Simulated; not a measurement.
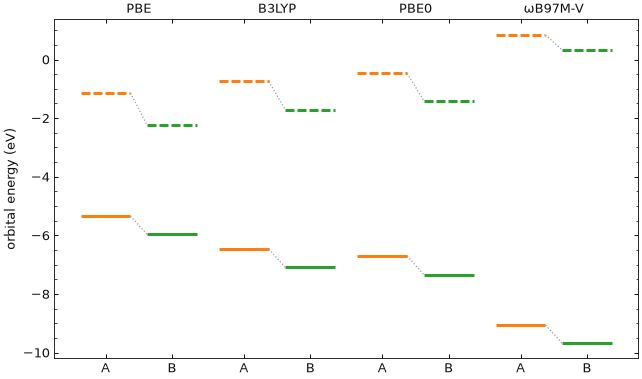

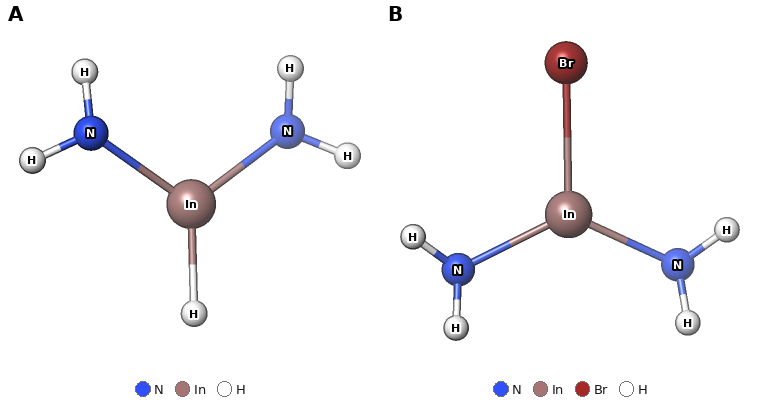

One change: A, InN₂H₅ (SMILES [NH2][InH][NH2]), becomes B, InN₂H₄Br (SMILES [NH2][In]([NH2])[Br]). H on In is replaced by Br. HOMO (solid) and LUMO (dashed) computed in def2-TZVPP at PBE0-D4/def2-TZVP geometries, both minima by their frequencies, gas phase. Empty levels above zero depend strongly on the basis.

Question: What does the change do to HOMO and LUMO?

Answer: PBE: the HOMO falls by 0.62 eV, the LUMO falls by 1.10 eV, and the separation goes from 4.20 to 3.73 eV. B3LYP: the HOMO falls by 0.63 eV, the LUMO falls by 0.97 eV, and the separation goes from 5.72 to 5.37 eV. PBE0: the HOMO falls by 0.64 eV, the LUMO falls by 0.93 eV, and the separation goes from 6.23 to 5.94 eV. ωB97M-V: the HOMO falls by 0.61 eV, the LUMO falls by 0.51 eV, and the separation goes from 9.90 to 10.00 eV.

Question: Do the functionals agree on the effect?

Answer: They agree on the direction for both levels; the HOMO shift lies between −0.64 and −0.61 eV and the LUMO shift between −1.10 and −0.51 eV, while the separations themselves differ by up to 6.3 eV between functionals.

Known limits of this run: core potentials past krypton; spin-orbit coupling is left out, and with In it can shift these values.
